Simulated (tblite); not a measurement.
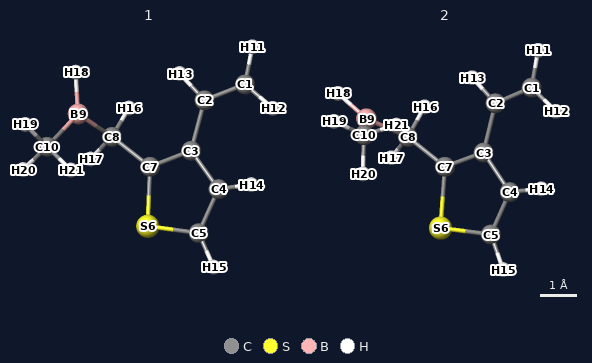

Two geometries of C$_{8}$H$_{11}$BS, drawn at one scale. One is the start of a relaxation, the other its converged end. Style: ball-and-stick. Shown face on.

These are results of GFN2-xTB geometry optimisation, gas phase in tblite, not measurements. 

Which of the two is the end point?

Answer. Structure 2 is the relaxed one. After 132 geometry steps the energy has fallen by 31.8 kJ/mol. The largest moves after the best rigid fit, 1.54 Å, are those of H20 and H21. By element the largest moves are H 1.54 Å, C 0.71 Å, B 0.40 Å, S 0.32 Å. Among the contacts that change: S6–C7 1.678 → 1.732 Å, C5–S6 1.679 → 1.724 Å, C2–C3 1.475 → 1.449 Å, C3–C7 1.399 → 1.375 Å. Bond angles that change, for instance: S6–C5–H15 125.5° → 119.3°, C5–S6–C7 96.6° → 91.5°, B9–C10–H19 109.8° → 114.8°. Among other motions, torsion angles change about C8–B9 by about 55°.

A run of the GFN2-xTB geometry optimisation behind this (21 atoms in its input) took 2 s on one thread of Intel Xeon, with a peak memory of 0.18 GiB. The host was shared with other jobs, which can slow a run.
